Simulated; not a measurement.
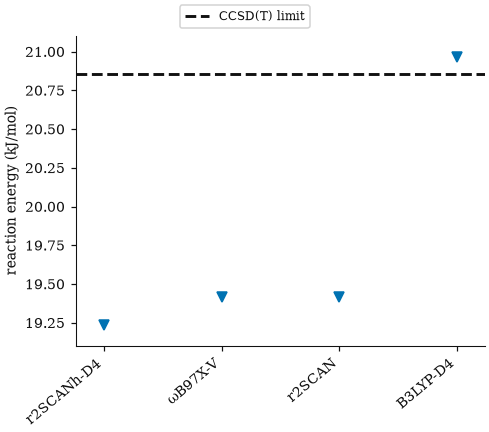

Electronic reaction energy of SnGeH₆ ([GeH3][SnH3]) + CH₆Si (C[SiH3]) → CH₈SiSn (C[SiH2][SnH3]) + GeH₄ ([GeH4]) (SMILES in brackets) at several levels (functionals in def2-TZVPP unless a basis is named), isolated molecules at PBE0-D4 triple-zeta geometries, minima by their frequencies, no zero-point or thermal terms. The line is frozen-core CCSD(T) at the basis limit (MP2 extrapolated from triple and quadruple zeta, plus CCSD(T) less MP2 in a smaller set). No dispersion term is added to r2SCAN. Core potentials past Kr.

**What do zero-point energy and temperature add?**

Zero-point change −1.5 kJ/mol; at 298.15 K and 1 bar the CCSD(T) limit plus thermal terms gives an enthalpy of reaction of 20.2 and a free energy of 21.0 kJ/mol (harmonic PBE0-D4 modes, ideal gas).

**Give the values.**

```tsv
level	kJ/mol	less CCSD(T) limit
r2SCANh-D4	19.2	−1.6
ωB97X-V	19.4	−1.4
r2SCAN	19.4	−1.4
B3LYP-D4	21.0	0.1
CCSD(T) limit	20.9	0.0
```

Caveats: no scalar relativity up to krypton; outer-core shells are correlated without core-valence functions, which makes the correlated values less sure; spin-orbit coupling is left out, and with Sn it can shift these values.
